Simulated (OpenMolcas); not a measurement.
# NBrO (nitrosyl bromide), step by step

Wanted: a single-point energy (singlet NBrO, HF/ANO-RCC-MB), then a single-point energy (singlet NBrO, CASSCF(18,12)/ANO-RCC-VTZP), then a single-point energy (singlet NBrO, CASPT2(18,12)/ANO-RCC-VTZP), then a single-point energy (doublet NBrO+, CASPT2(17,12)/ANO-RCC-VTZP) of BrNO. 

Program for the calculation: OpenMolcas 26.06.

### 1 The system as given

NBrO has 3 atoms, charge 0, and is taken as a singlet. SMILES: `O=NBr`. Geometry: relaxed at GFN2-xTB.

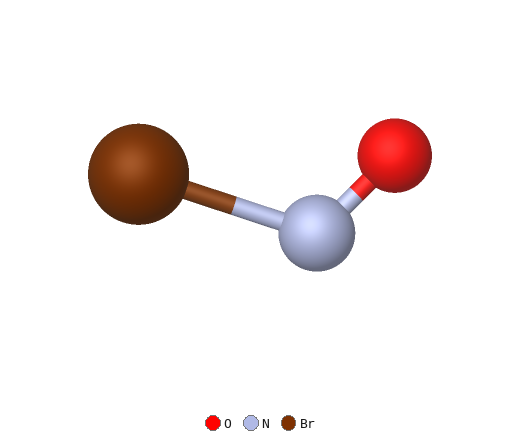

Viewed from a chosen angle; oxygen red, nitrogen light blue, bromine brown.

### 2 A single-point energy at HF/ANO-RCC-MB (DKH2) (run 1)

Input file step1.inp:

```
* BrNO Hartree-Fock

&GATEWAY
  Coord
  3
  angstrom
  O        0.940720      -0.638530       0.448830
  N       -0.074760      -0.582070      -0.103500
  Br      -0.865960       1.220600      -0.345330
  Basis=ANO-RCC-MB
  Group=NoSym

&SEWARD

&SCF
  PrOrbitals=0
```

Started as:

```
export MOLCAS_MEM=1860
pymolcas step1.inp > step1.log
```

Log:

```text
--- Start Module: gateway ---
[...]
--- Stop Module: gateway /rc=_RC_ALL_IS_WELL_ ---
--- Start Module: seward ---
[...]
      Basis functions           28
--- Stop Module: seward /rc=_RC_ALL_IS_WELL_ ---
[...]
--- Start Module: scf ---
[...]
       Convergence after  14 Iterations
[...]
::    Total SCF energy                              -2733.4318698833
[...]
      Total spin, S                                     0.0000000000
[...]
      Total electronic charge=   50.000000
      Total            charge=   -0.000000
[...]
      Dipole Moment (debye):
      Origin of the operator (angstrom)=   -0.4989    0.7158   -0.1976
                   X= -1.9989E-01               Y=  3.7518E-03               Z= -1.0951E-01           Total=  2.2796E-01
      Quadrupole Moment (debye*angstrom):
[...]
--- Stop Module: scf /rc=_RC_ALL_IS_WELL_ ---
[...]
```

It took 3.3 s on 1 thread of Arm Neoverse V1, shared host; peak memory 0.38 GiB.

### 3 A single-point energy at CASSCF(18,12)/ANO-RCC-VTZP (DKH2, RICD fitting) (run 2)

Input file step2.input:

```
&gateway
  coord
  3
  angstrom
  O        0.940720      -0.638530       0.448830
  N       -0.074760      -0.582070      -0.103500
  Br      -0.865960       1.220600      -0.345330
  basis
  ANO-RCC-MB
  group
  NoSym

&seward

&rasscf
  fileorb
  $CurrDir/step1.ScfOrb
  spin
  1
  nactel
  18 0 0
  inactive
  16
  ras2
  12
  orblisting
  Nothing
>>> COPY $Project.RunFile RUNFIL1
>>> COPY $Project.RasOrb INPORB

&gateway
  coord
  3
  angstrom
  O        0.940720      -0.638530       0.448830
  N       -0.074760      -0.582070      -0.103500
  Br      -0.865960       1.220600      -0.345330
  basis
  ANO-RCC-VTZP
  group
  NoSym
  ricd

&seward
>>> COPY $Project.RunFile RUNFIL2

&expbas

&rasscf
  fileorb
  $Project.ExpOrb
  spin
  1
  nactel
  18 0 0
  inactive
  16
  ras2
  12
  orblisting
  Nothing
```

Started as:

```
export MOLCAS_MEM=1860
pymolcas step2.input > step2.log
```

Log:

```text
--- Start Module: gateway ---
[...]
--- Stop Module: gateway /rc=_RC_ALL_IS_WELL_ ---
[...]
      Basis functions           28
[...]
      Number of active orbitals                 12
[...]
      Spin quantum number                      0.0
[...]
      Active orbitals                           12
[...]
      Number of CSFs                         15730
[...]
      Number of root(s) required                 1
[...]
      Convergence after  6 iterations
[...]
      printout of CI-coefficients larger than  0.05 for root  1
      energy=   -2733.597373
      conf/sym  111111111111     Coeff  Weight
             1  222222222000  -0.92799 0.86116
            15  2222222udud0  -0.07429 0.00552
            20  2222222uudd0   0.10214 0.01043
            31  222222220020   0.20990 0.04406
            37  2222222u0d20   0.05567 0.00310
          1436  222220222200   0.15059 0.02268
[...]
      Natural orbitals and occupation numbers for root  1
      sym 1:   1.997804   1.999558   1.989694   1.971552   1.974299   1.920689   1.999359   1.975931   1.876347   0.115452
               0.150520   0.028793
[...]
::    RASSCF root number  1 Total energy:  -2733.59737280
[...]
      Basis functions          103
[...]
--- Start Module: expbas ---
[...]
--- Stop Module: expbas /rc=_RC_ALL_IS_WELL_ ---
--- Start Module: rasscf ---
[...]
      Convergence after 12 iterations
[...]
      Natural orbitals and occupation numbers for root  1
      sym 1:   1.997775   1.999640   1.992357   1.971441   1.974087   1.926579   1.999685   1.989257   1.925828   0.091284
               0.103232   0.028835
[...]
::    RASSCF root number  1 Total energy:  -2733.82922103
[...]
      Total electronic charge=   50.000000
      Total            charge=   -0.000000
[...]
      Dipole Moment (debye):
      Origin of the operator (angstrom)=   -0.4989    0.7158   -0.1976
                   X=  8.4100E-01               Y= -1.0934E+00               Z=  3.4524E-01           Total=  1.4220E+00
      Quadrupole Moment (debye*angstrom):
[...]
--- Stop Module: rasscf /rc=_RC_ALL_IS_WELL_ ---
[...]
```

It took 36 s on 1 thread of Arm Neoverse V1, shared host; peak memory 0.38 GiB.

### 4 The energy at CASPT2(18,12)/ANO-RCC-VTZP (DKH2, RICD fitting, ipea shift 0.25 Eh, pt2 variant SS) (run 3)

Input file step3.inp:

```
* BrNO CASPT2
&GATEWAY
Coord
3
angstrom
O        0.940720      -0.638530       0.448830
N       -0.074760      -0.582070      -0.103500
Br      -0.865960       1.220600      -0.345330
Basis
ANO-RCC-VTZP
Group
NoSym
RICD
&SEWARD
&RASSCF
FileOrb
$CurrDir/step2.RasOrb
Spin
1
Nactel
18 0 0
Inactive
16
Ras2
12
OrbListing
Nothing
&CASPT2
Imaginary
0.2
```

Started as:

```
export MOLCAS_MEM=1860
pymolcas step3.inp > step3.log
```

Log:

```text
--- Start Module: gateway ---
[...]
--- Stop Module: gateway /rc=_RC_ALL_IS_WELL_ ---
[...]
      Basis functions          103
[...]
--- Start Module: rasscf ---
[...]
      Number of active orbitals                 12
[...]
      Spin quantum number                      0.0
[...]
      Active orbitals                           12
[...]
      Number of CSFs                         15730
[...]
      Number of root(s) required                 1
[...]
      Convergence after  8 iterations
[...]
      printout of CI-coefficients larger than  0.05 for root  1
      energy=   -2733.829221
      conf/sym  111111111111     Coeff  Weight
             1  222222222000   0.94538 0.89374
            20  2222222uudd0  -0.07018 0.00493
            31  222222220020  -0.16688 0.02785
          1436  222220222200  -0.14434 0.02084
          1556  2222ud222u0d   0.06495 0.00422
          1647  222u2d222ud0  -0.07808 0.00610
[...]
      Natural orbitals and occupation numbers for root  1
      sym 1:   1.997776   1.999640   1.992357   1.971442   1.974087   1.926577   1.999685   1.989260   1.925831   0.091283
               0.103228   0.028835
[...]
::    RASSCF root number  1 Total energy:  -2733.82922103
[...]
      Total electronic charge=   50.000000
      Total            charge=   -0.000000
[...]
      Dipole Moment (debye):
      Origin of the operator (angstrom)=   -0.4989    0.7158   -0.1976
                   X=  8.4089E-01               Y= -1.0933E+00               Z=  3.4519E-01           Total=  1.4218E+00
      Quadrupole Moment (debye*angstrom):
[...]
--- Stop Module: rasscf /rc=_RC_ALL_IS_WELL_ ---
[...]
--- Start Module: caspt2 ---
[...]
      E2 (Variational):          -0.4409523983
      Total energy:           -2734.2701734319
[...]
      Reference weight:           0.88723
[...]
::    CASPT2 Root  1     Total energy:  -2734.27017343
[...]
--- Stop Module: caspt2 /rc=_RC_ALL_IS_WELL_ ---
[...]
```

Wall time 44 s (1 thread of Arm Neoverse V1, shared host); peak memory 0.27 GiB.

### 5 The doublet cation: a single-point energy at CASPT2(17,12)/ANO-RCC-VTZP (DKH2, RICD fitting, ipea shift 0.25 Eh, pt2 variant SS) (run 4)

Input file step4.inp:

```
* BrNO CASPT2

&GATEWAY
 COORD
 3
 angstrom
 O        0.940720      -0.638530       0.448830
 N       -0.074760      -0.582070      -0.103500
 Br      -0.865960       1.220600      -0.345330
 BASIS=ANO-RCC-VTZP
 GROUP=NoSym
 RICD

&SEWARD

&RASSCF
 FILEORB=$CurrDir/step2.RasOrb
 SPIN=2
 NACTEL=17 0 0
 INACTIVE=16
 RAS2=12
 ORBLISTING=Nothing

&CASPT2
 IMAGINARY=0.2
```

Started as:

```
export MOLCAS_MEM=1860
pymolcas step4.inp > step4.log
```

Log:

```text
--- Start Module: gateway ---
[...]
--- Stop Module: gateway /rc=_RC_ALL_IS_WELL_ ---
[...]
      Basis functions          103
[...]
--- Start Module: rasscf ---
[...]
      Number of active orbitals                 12
[...]
      Spin quantum number                      0.5
[...]
      Active orbitals                           12
[...]
      Number of CSFs                         56628
[...]
      Number of root(s) required                 1
[...]
      Convergence after 10 iterations
[...]
      printout of CI-coefficients larger than  0.05 for root  1
      energy=   -2733.458127
      conf/sym  111111111111     Coeff  Weight
             2  2222222u2000  -0.94719 0.89718
            22  2222222ud0u0  -0.05464 0.00299
            56  2222222u0020   0.12187 0.01485
           233  22222u2uddu0   0.05109 0.00261
           259  22222u2uudd0  -0.05055 0.00256
          2397  2222202u2200  -0.14451 0.02088
[...]
      Natural orbitals and occupation numbers for root  1
      sym 1:   1.997129   1.999338   1.991652   1.969472   1.974082   1.919028   1.999752   1.001419   1.941685   0.088566
               0.087612   0.030266
[...]
::    RASSCF root number  1 Total energy:  -2733.45812662
[...]
      Total electronic charge=   49.000000
      Total            charge=    1.000000
[...]
      Dipole Moment (debye):
      Origin of the operator (angstrom)=   -0.4989    0.7158   -0.1976
                   X=  1.0881E+00               Y= -1.4999E+00               Z=  4.3753E-01           Total=  1.9040E+00
      Center of Charge (angstrom)
[...]
--- Stop Module: rasscf /rc=_RC_ALL_IS_WELL_ ---
[...]
--- Start Module: caspt2 ---
[...]
      E2 (Variational):          -0.4006257615
      Total energy:           -2733.8587523822
[...]
      Reference weight:           0.90047
[...]
::    CASPT2 Root  1     Total energy:  -2733.85875238
[...]
--- Stop Module: caspt2 /rc=_RC_ALL_IS_WELL_ ---
[...]
```

It took 72 s on 1 thread of Arm Neoverse V1, shared host; peak memory 0.27 GiB.

### 6 All runs side by side

| run | level | integral approximation | active rule | partner | energy (Eh) | dipole moment (D) of the reference | wall time |
| --- | --- | --- | --- | --- | --- | --- | --- |
| 1 | HF/ANO-RCC-MB (DKH2) | none | – | base | -2733.431870 | 0.23 | 3.3 s |
| 2 | CASSCF(18,12)/ANO-RCC-VTZP (DKH2, RICD fitting) | RICD | full valence | base | -2733.829221 | 1.42 | 36 s |
| 3 | CASPT2(18,12)/ANO-RCC-VTZP (DKH2, RICD fitting, ipea shift 0.25 Eh, pt2 variant SS) | RICD | full valence | base | -2734.270173 | 1.42 | 44 s |
| 4 | CASPT2(17,12)/ANO-RCC-VTZP (DKH2, RICD fitting, ipea shift 0.25 Eh, pt2 variant SS) | RICD | full valence | cation | – | – | 72 s |

### 7 Summary of results

| quantity | value |
| --- | --- |
| run 3, CASPT2(18,12)/ANO-RCC-VTZP: total energy | -2734.27017 Eh |
| run 3, CASPT2(18,12)/ANO-RCC-VTZP: dipole moment (CASSCF density) | 1.42 D |

In run 1 the basis is minimal, so the values are rough. All runs together took 2.6 min, the longest 72 s. 1 of the 4 runs ended normally but are set aside, since settings or state are in doubt.
